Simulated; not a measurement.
# Atomic motion in the optical modes of AlN

AlN, orthorhombic, space group Cmme (No. 67); a = 5.137 Å, b = 10.447 Å and c = 3.513 Å. The arrows show how the atoms move in three of the vibrations at the zone centre; half a period later all arrows turn round. Modes computed with LDA by linear response (a plane-wave cutoff of 420 eV and 6 × 6 × 8 k-points), at the computed lattice constants.

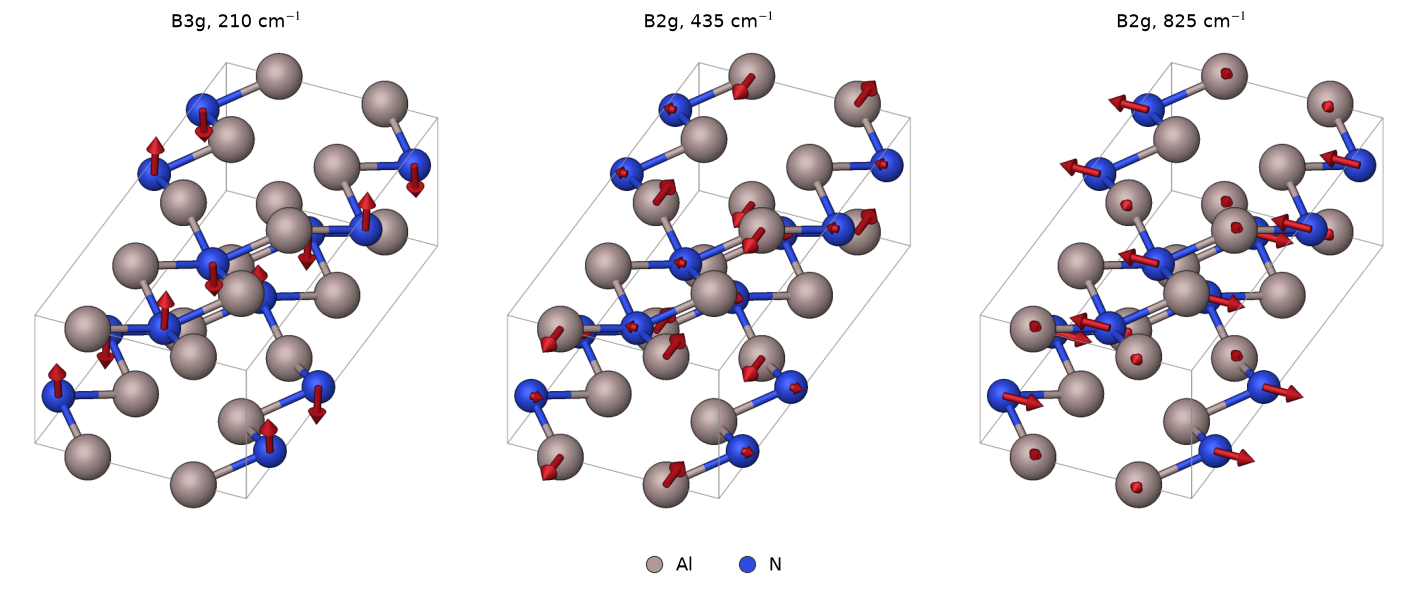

- The B3g mode at 210 cm⁻¹: N has 99 % of the kinetic energy. It absorbs no infrared light.
- The B2g mode at 435 cm⁻¹: Al has 91 % of the kinetic energy. It absorbs no infrared light.
- The B2g mode at 825 cm⁻¹: N has 91 % of the kinetic energy. It absorbs no infrared light.

The structure was drawn up for calculations; no measured crystal of this kind stands behind it.

The run (DFPT phonons, LDA, AlN, 8 atoms, k-mesh 6×6×8, cutoff 420 eV) took 2.1 min on 4 threads of Arm Neoverse V1, shared host.
